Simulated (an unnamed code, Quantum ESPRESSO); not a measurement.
# STM maps of silicene, 3×3 cell, one Si vacancy, part 2 of 5

Wanted: constant-height and constant-current maps of silicene, 3×3 cell, one Si vacancy.

Quantum ESPRESSO 7.5; plane-wave DFT, PBE, GBRV ultrasoft pseudopotentials; geometry and cross-check by the unnamed code with PAW datasets.

So far. Step 2 (Geometry from the unnamed code): The relaxation lowers the energy by 25 meV an atom.

### 3. Self-consistent run

The faces differ, yet the run goes without a dipole correction: the window maps sit close to the surface, but its vacuum levels are no clean work functions.

Level of this step: plane-wave DFT, PBE, GBRV ultrasoft pseudopotentials (Quantum ESPRESSO 7.5).

The input, scf.in:

```
&control
  prefix = 'scf'
  outdir = './out'
  pseudo_dir = './pseudo'
  calculation = 'scf'
  tprnfor = .true.
/
&system
  ibrav = 0
  nat = 17
  ntyp = 1
  ecutwfc = 40
  ecutrho = 200
  occupations = 'smearing'
  smearing = 'gaussian'
  degauss = 0.01
  nspin = 2
  starting_magnetization(1) = 0.17
/
&electrons
  conv_thr = 1e-07
  mixing_beta = 0.4
  electron_maxstep = 120
  mixing_mode = 'local-TF'
/
ATOMIC_SPECIES
  Si  28.0850  si_pbe_v1.uspp.F.UPF
CELL_PARAMETERS angstrom
  11.61000000000000 0.00000000000000 0.00000000000000
  -5.80500000000000 10.05455493790000 0.00000000000000
  0.00000000000000 0.00000000000000 15.45000000000000
ATOMIC_POSITIONS crystal
  Si  0.206312511616 0.127020741273 0.487836378141
  Si  0.206312878856 0.412625498823 0.487836521143
  Si  0.220113476617 0.776723483326 0.486662437569
  Si  0.556609963125 0.113219957675 0.486662382164
  Si  0.551383312190 0.442358337731 0.495947090983
  Si  0.556609960121 0.776723504595 0.486662326748
  Si  0.920708078468 0.127020543947 0.487836430467
  Si  0.890975053849 0.442358280065 0.495947079521
  Si  0.890974892274 0.781949821516 0.495947125959
  Si  0.118025174797 0.550250574727 0.510044221772
  Si  0.118024967748 0.901107802091 0.510044358633
  Si  0.432225440534 0.215308304420 0.510044354238
  Si  0.432225562414 0.550250678948 0.510044279823
  Si  0.444444443145 0.888888939072 0.504904892640
  Si  0.783082788118 0.215308239815 0.510044343420
  Si  0.777777725393 0.555555428728 0.508928264149
  Si  0.783082659634 0.901107641049 0.510044405830
K_POINTS automatic
  3 3 1 0 0 0
```

Run with:

```bash
$ OMP_NUM_THREADS=1 mpirun -n 4 pw.x -nk 1 -in scf.in > scf.out
```

What it wrote:

```text
Program PWSCF v.7.5 starts
[citation notice left out]

     Parallel version (MPI & OpenMP), running on       4 processor cores
     Number of MPI processes:                 4
     Threads/MPI process:                     1

     MPI processes distributed on     1 nodes
[...]
Current dimensions of program PWSCF are:
     Max number of different atomic species (ntypx) = 10
     Max number of k-points (npk) =  40000
     Max angular momentum in pseudopotentials (lmaxx) =  4
     Message from routine setup:
     using ibrav=0 with symmetry is DISCOURAGED, use correct ibrav instead

     R & G space division:  proc/nbgrp/npool/nimage =       4
     Subspace diagonalization in iterative solution of the eigenvalue problem:
     a serial algorithm will be used

     Parallelization info
     --------------------
     sticks:   dense  smooth     PW     G-vecs:    dense   smooth      PW
     Min        1661    1329    353               145408   104017   14241
     Max        1663    1330    355               145411   104022   14242
     Sum        6649    5317   1417               581639   416073   56965

     Using Slab Decomposition

     bravais-lattice index     =            0
     lattice parameter (alat)  =      21.9397  a.u.
     unit-cell volume          =   12170.8289 (a.u.)^3
     number of atoms/cell      =           17
     number of atomic types    =            1
     number of electrons       =        68.00
     number of Kohn-Sham states=           41
     kinetic-energy cutoff     =      40.0000  Ry
     charge density cutoff     =     200.0000  Ry
     scf convergence threshold =      1.0E-07
     mixing beta               =       0.4000
     number of iterations used =            8  local-TF  mixing
     Exchange-correlation= SLA  PW   PBE  PBE
                           (   1   4   3   4   0   0   0)

     celldm(1)=  21.939720  celldm(2)=   0.000000  celldm(3)=   0.000000
     celldm(4)=   0.000000  celldm(5)=   0.000000  celldm(6)=   0.000000

     crystal axes: (cart. coord. in units of alat)
               a(1) = (   1.000000   0.000000   0.000000 )
               a(2) = (  -0.500000   0.866025   0.000000 )
               a(3) = (   0.000000   0.000000   1.330749 )

     reciprocal axes: (cart. coord. in units 2 pi/alat)
               b(1) = (  1.000000  0.577350 -0.000000 )
               b(2) = (  0.000000  1.154701  0.000000 )
               b(3) = (  0.000000 -0.000000  0.751456 )

     PseudoPot. # 1 for Si read from file:
     ./pseudo/si_pbe_v1.uspp.F.UPF
     Pseudo is Ultrasoft + core correction, Zval =  4.0
     Generated by new atomic code, or converted to UPF format
     Using radial grid of  899 points,  6 beta functions with:
                l(1) =   0
                l(2) =   0
                l(3) =   1
                l(4) =   1
                l(5) =   2
                l(6) =   2
     Q(r) pseudized with  8 coefficients,  rinner =    0.900   0.900   0.900
                                                       0.900   0.900

     atomic species   valence    mass     pseudopotential
     Si                4.00    28.08500     Si( 1.00)

     Starting magnetic structure
     atomic species   magnetization
     Si              0.170

      6 Sym. Ops. (no inversion) found ( 4 have fractional translation)

   Cartesian axes

     site n.     atom                  positions (alat units)
         1        Si     tau(   1) = (   0.1428021   0.1100032   0.6491879  )
         2        Si     tau(   2) = (   0.0000001   0.3573442   0.6491881  )
         3        Si     tau(   3) = (  -0.1682483   0.6726623   0.6476257  )
         4        Si     tau(   4) = (   0.5000000   0.0980514   0.6476257  )
         5        Si     tau(   5) = (   0.3302041   0.3830936   0.6599813  )
         6        Si     tau(   6) = (   0.1682482   0.6726623   0.6476256  )
         7        Si     tau(   7) = (   0.8571978   0.1100030   0.6491880  )
         8        Si     tau(   8) = (   0.6697959   0.3830935   0.6599813  )
         9        Si     tau(   9) = (   0.5000000   0.6771884   0.6599813  )
        10        Si     tau(  10) = (  -0.1571001   0.4765310   0.6787410  )
        11        Si     tau(  11) = (  -0.3325289   0.7803822   0.6787412  )
        12        Si     tau(  12) = (   0.3245713   0.1864625   0.6787412  )
        13        Si     tau(  13) = (   0.1571002   0.4765311   0.6787411  )
        14        Si     tau(  14) = (  -0.0000000   0.7698004   0.6719019  )
        15        Si     tau(  15) = (   0.6754287   0.1864624   0.6787412  )
        16        Si     tau(  16) = (   0.5000000   0.4811251   0.6772560  )
        17        Si     tau(  17) = (   0.3325288   0.7803821   0.6787413  )

     number of k points=     3  Gaussian smearing, width (Ry)=  0.0100
                       cart. coord. in units 2pi/alat
        k(    1) = (   0.0000000   0.0000000   0.0000000), wk =   0.1111111
        k(    2) = (   0.0000000   0.3849002   0.0000000), wk =   0.6666667
        k(    3) = (   0.3333333   0.5773503   0.0000000), wk =   0.2222222

     Dense  grid:   581639 G-vectors     FFT dimensions: ( 108, 108, 135)

     Smooth grid:   416073 G-vectors     FFT dimensions: (  90,  90, 120)

     Generating pointlists ...
     new r_m :   0.0808 (alat units)  1.7719 (a.u.) for type    1

     Initial potential from superposition of free atoms

     starting charge      67.9886, renormalised to      68.0000

     negative rho (up, down):  2.673E-03 1.896E-03
     Starting wfcs are   68 randomized atomic wfcs

     Self-consistent Calculation

     iteration #  1     ecut=    40.00 Ry     beta= 0.40
     Davidson diagonalization with overlap
     ethr =  1.00E-02,  avg # of iterations =  2.2

     Threshold (ethr) on eigenvalues was too large:
     Diagonalizing with lowered threshold

     Davidson diagonalization with overlap
     ethr =  7.16E-04,  avg # of iterations =  1.5

     negative rho (up, down):  7.595E-04 4.268E-04

     total energy              =    -162.14262272 Ry
     estimated scf accuracy    <       0.53496354 Ry

     total magnetization       =     2.50 Bohr mag/cell
     absolute magnetization    =     2.52 Bohr mag/cell

     iteration #  2     ecut=    40.00 Ry     beta= 0.40
[...]
total energy              =    -162.11291928 Ry
     estimated scf accuracy    <       0.00003804 Ry

     total magnetization       =    -0.00 Bohr mag/cell
     absolute magnetization    =     0.02 Bohr mag/cell

     iteration # 11     ecut=    40.00 Ry     beta= 0.40
[...]
negative rho (up, down):  2.826E-03 2.823E-03

[...]
total energy              =    -162.11292959 Ry
     estimated scf accuracy    <       0.00000234 Ry

     total magnetization       =     0.00 Bohr mag/cell
     absolute magnetization    =     0.01 Bohr mag/cell

     iteration # 12     ecut=    40.00 Ry     beta= 0.40
[...]
negative rho (up, down):  2.929E-03 2.925E-03

[...]
total energy              =    -162.11293199 Ry
     estimated scf accuracy    <       0.00000090 Ry

     total magnetization       =     0.00 Bohr mag/cell
     absolute magnetization    =     0.00 Bohr mag/cell

     iteration # 13     ecut=    40.00 Ry     beta= 0.40
[...]
negative rho (up, down):  2.948E-03 2.946E-03

[...]
total energy              =    -162.11293234 Ry
     estimated scf accuracy    <       0.00000012 Ry

     total magnetization       =     0.00 Bohr mag/cell
     absolute magnetization    =     0.00 Bohr mag/cell

     iteration # 14     ecut=    40.00 Ry     beta= 0.40
[...]
negative rho (up, down):  2.963E-03 2.963E-03

     Magnetic moment per site  (integrated on atomic sphere of radius R)
     atom   1 (R=0.081)  charge=  1.5336  magn= -0.0000
     atom   2 (R=0.081)  charge=  1.5336  magn= -0.0000
     atom   3 (R=0.081)  charge=  1.6099  magn= -0.0000
     atom   4 (R=0.081)  charge=  1.6099  magn= -0.0000
     atom   5 (R=0.081)  charge=  1.6153  magn=  0.0000
     atom   6 (R=0.081)  charge=  1.6099  magn= -0.0000
     atom   7 (R=0.081)  charge=  1.5336  magn= -0.0000
     atom   8 (R=0.081)  charge=  1.6153  magn=  0.0000
     atom   9 (R=0.081)  charge=  1.6153  magn=  0.0000
     atom  10 (R=0.081)  charge=  1.6073  magn=  0.0000
     atom  11 (R=0.081)  charge=  1.6073  magn=  0.0000
     atom  12 (R=0.081)  charge=  1.6073  magn=  0.0000
     atom  13 (R=0.081)  charge=  1.6073  magn=  0.0000
     atom  14 (R=0.081)  charge=  1.6335  magn=  0.0000
     atom  15 (R=0.081)  charge=  1.6073  magn=  0.0000
     atom  16 (R=0.081)  charge=  1.6225  magn= -0.0000
     atom  17 (R=0.081)  charge=  1.6073  magn=  0.0000

[...]
End of self-consistent calculation

 ------ SPIN UP ------------

          k = 0.0000 0.0000 0.0000 ( 52007 PWs)   bands (ev):

   -13.3914 -12.3279 -12.2626 -12.2626 -12.1205 -12.1205 -11.4708 -10.2062
   -10.1676 -10.1676  -9.3818  -8.1316  -8.1267  -8.1267  -7.8294  -7.8294
    -6.7909  -6.7909  -5.9468  -5.2621  -4.9877  -4.8319  -4.8319  -4.5923
    -4.2820  -4.2820  -4.2627  -4.1802  -4.1802  -4.0936  -4.0936  -3.5617
    -2.5840  -2.5840  -2.2980  -2.1757  -2.1756  -1.7117  -1.1257  -1.1255
    -1.1083

          k = 0.0000 0.3849 0.0000 ( 52016 PWs)   bands (ev):

   -13.2637 -12.8363 -12.4601 -12.3141 -11.6851 -11.5906 -11.2475 -10.9709
   -10.4312  -9.4467  -9.3916  -9.0190  -8.7266  -8.0737  -7.2781  -6.7792
    -6.4510  -6.4188  -5.5983  -5.4973  -5.3988  -5.1064  -5.0577  -4.7890
    -4.7593  -4.7478  -4.4464  -4.3022  -4.1674  -3.7141  -3.6495  -3.4633
    -3.1782  -3.0675  -2.6459  -2.5895  -1.5875  -1.5150  -1.2780  -1.2233
    -0.9408

          k = 0.3333 0.5774 0.0000 ( 52026 PWs)   bands (ev):

   -13.0748 -13.0323 -12.7511 -11.9158 -11.7454 -11.5427 -11.1280 -11.0618
   -10.4426  -9.7020  -9.4154  -9.1702  -8.4267  -8.2497  -7.3350  -6.0754
    -6.0631  -6.0290  -5.8058  -5.7939  -5.6265  -5.2370  -5.1275  -4.9826
    -4.8824  -4.8468  -4.6650  -4.3609  -3.8849  -3.8186  -3.6197  -3.5813
    -3.1926  -3.0300  -2.9956  -2.6077  -1.7666  -1.5710  -1.3663  -0.6988
    -0.5789

 ------ SPIN DOWN ----------

          k = 0.0000 0.0000 0.0000 ( 52007 PWs)   bands (ev):

   -13.3913 -12.3278 -12.2625 -12.2625 -12.1205 -12.1204 -11.4708 -10.2061
   -10.1676 -10.1676  -9.3817  -8.1316  -8.1266  -8.1266  -7.8294  -7.8294
    -6.7909  -6.7909  -5.9466  -5.2620  -4.9877  -4.8319  -4.8319  -4.5922
    -4.2819  -4.2819  -4.2628  -4.1802  -4.1802  -4.0935  -4.0935  -3.5619
    -2.5838  -2.5838  -2.2978  -2.1758  -2.1758  -1.7118  -1.1262  -1.1260
    -1.1085

          k = 0.0000 0.3849 0.0000 ( 52016 PWs)   bands (ev):

   -13.2636 -12.8362 -12.4600 -12.3141 -11.6850 -11.5906 -11.2475 -10.9709
   -10.4312  -9.4466  -9.3916  -9.0189  -8.7266  -8.0736  -7.2780  -6.7791
    -6.4510  -6.4188  -5.5982  -5.4973  -5.3988  -5.1063  -5.0577  -4.7889
    -4.7593  -4.7477  -4.4464  -4.3022  -4.1673  -3.7141  -3.6495  -3.4632
    -3.1782  -3.0674  -2.6457  -2.5896  -1.5875  -1.5151  -1.2781  -1.2234
    -0.9408

          k = 0.3333 0.5774 0.0000 ( 52026 PWs)   bands (ev):

   -13.0747 -13.0323 -12.7510 -11.9157 -11.7454 -11.5426 -11.1280 -11.0618
   -10.4425  -9.7020  -9.4154  -9.1702  -8.4267  -8.2497  -7.3349  -6.0754
    -6.0630  -6.0290  -5.8058  -5.7938  -5.6264  -5.2369  -5.1274  -4.9826
    -4.8823  -4.8468  -4.6650  -4.3608  -3.8848  -3.8187  -3.6195  -3.5813
    -3.1926  -3.0300  -2.9954  -2.6077  -1.7667  -1.5711  -1.3662  -0.6987
    -0.5790

     the Fermi energy is    -2.8371 ev

!    total energy              =    -162.11293250 Ry
     estimated scf accuracy    <       0.00000004 Ry
     smearing contrib. (-TS)   =      -0.00148408 Ry
     internal energy E=F+TS    =    -162.11144843 Ry

     The total energy is F=E-TS. E is the sum of the following terms:
     one-electron contribution =    -457.82636869 Ry
     hartree contribution      =     237.67928072 Ry
     xc contribution           =     -71.36706407 Ry
     ewald contribution        =     129.40270361 Ry

     total magnetization       =     0.00 Bohr mag/cell
     absolute magnetization    =     0.00 Bohr mag/cell

     convergence has been achieved in  14 iterations

     negative rho (up, down):  2.963E-03 2.963E-03

     Forces acting on atoms (cartesian axes, Ry/au):

     atom    1 type  1   force =     0.00032959   -0.00019029    0.00003430
     atom    2 type  1   force =     0.00000000    0.00038057    0.00003430
     atom    3 type  1   force =    -0.00020097   -0.00011603    0.00018789
     atom    4 type  1   force =     0.00000000    0.00023206    0.00018789
     atom    5 type  1   force =    -0.00000263   -0.00000152    0.00025695
     atom    6 type  1   force =     0.00020097   -0.00011603    0.00018789
     atom    7 type  1   force =    -0.00032959   -0.00019029    0.00003430
     atom    8 type  1   force =     0.00000263   -0.00000152    0.00025695
     atom    9 type  1   force =     0.00000000    0.00000303    0.00025695
     atom   10 type  1   force =    -0.00024063    0.00006580   -0.00016741
     atom   11 type  1   force =    -0.00006333   -0.00024129   -0.00016741
     atom   12 type  1   force =     0.00017730    0.00017549   -0.00016741
     atom   13 type  1   force =     0.00024063    0.00006580   -0.00016741
     atom   14 type  1   force =     0.00000000    0.00000000   -0.00010070
     atom   15 type  1   force =    -0.00017730    0.00017549   -0.00016741
     atom   16 type  1   force =     0.00000000    0.00000000   -0.00033227
     atom   17 type  1   force =     0.00006333   -0.00024129   -0.00016741

     Total force =     0.001251     Total SCF correction =     0.000155
     SCF correction compared to forces is large: reduce conv_thr to get better values

[...]
=------------------------------------------------------------------------------=
   JOB DONE.
=------------------------------------------------------------------------------=
```

This step gave:

```
free energy             : -2205.6588 eV
energy at zero smearing : -2205.6487 eV
Fermi energy            : -2.837 eV
```

### 4. Potential by pp.x

The electrostatic potential (plot_num = 11) is written and averaged over planes.

The input, pot.in:

```
&inputpp
  prefix = 'scf'
  outdir = './out'
  filplot = 'pot.dat'
  plot_num = 11
/
```

Run with:

```bash
$ OMP_NUM_THREADS=1 mpirun -n 4 pp.x -in pot.in > pot.out
```

What it wrote:

```text
[banner, memory and clock lines left out]
Program POST-PROC v.7.5 starts

          URL

     ./out/scf.save/

     IMPORTANT: XC functional enforced from input :
     Exchange-correlation= PBE
                           (   1   4   3   4   0   0   0)
     Any further DFT definition will be discarded
     Please, verify this is what you really want

     negative rho (up, down):  2.963E-03 2.963E-03

     Calling punch_plot, plot_num =  11
     Writing data to file  pot.dat
     Message from routine chdens:
     namelist plot not found or invalid, exiting
```

This step gave:

| Item | Value |
| --- | --- |
| slope of the potential above | -0.001030 eV/Å |
| upper vacuum line continued to the top atoms, over the Fermi level | 4.955 eV |
| slope of the potential below | -0.001200 eV/Å |
| lower vacuum line continued to the bottom atoms, over the Fermi level | 4.938 eV |

Electrostatic potential energy of an electron; zero at the Fermi level. Potential energy, planar mean against z:

```csv
z (Å),"potential energy, planar mean (eV)"
0,4.95
2,4.94
4,4.94
6,4.26
8,-11.8
10,4.80
12,4.95
14,4.95
```

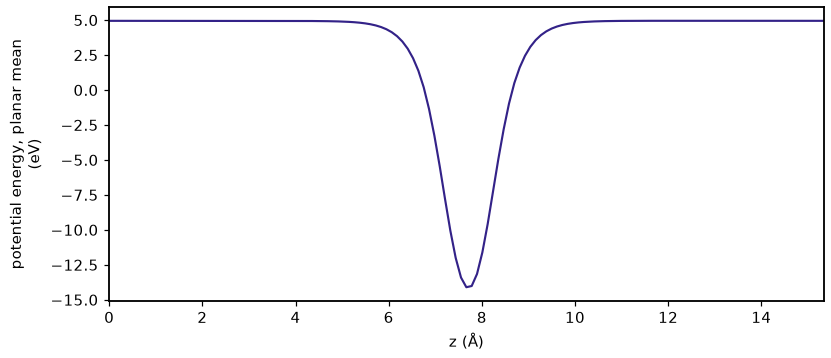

Potential energy, planar mean against z.

The vacuum is flat to 1.2 meV/Å, so its level is well defined. Inside the slab the curve depends on the local part of the pseudopotentials; only the vacuum level has a meaning of its own.

(Continued in part 3 of 5.)

[Logs are printed without paths, hosts, clocks, repeated set-up lines and the standing remarks that a program may print on its own settings, such as how far it seeks lower states.]

[Hosts, paths, dates, database ids (printed as entryN), source tags and the programs' standing remarks are cut or masked in the printed files.]

[Maps of the electrostatic potential energy from the unnamed code leave out the sawtooth potential of an applied field or a dipole correction, so their vacuum need not be flat; planar profiles and work functions include it.]
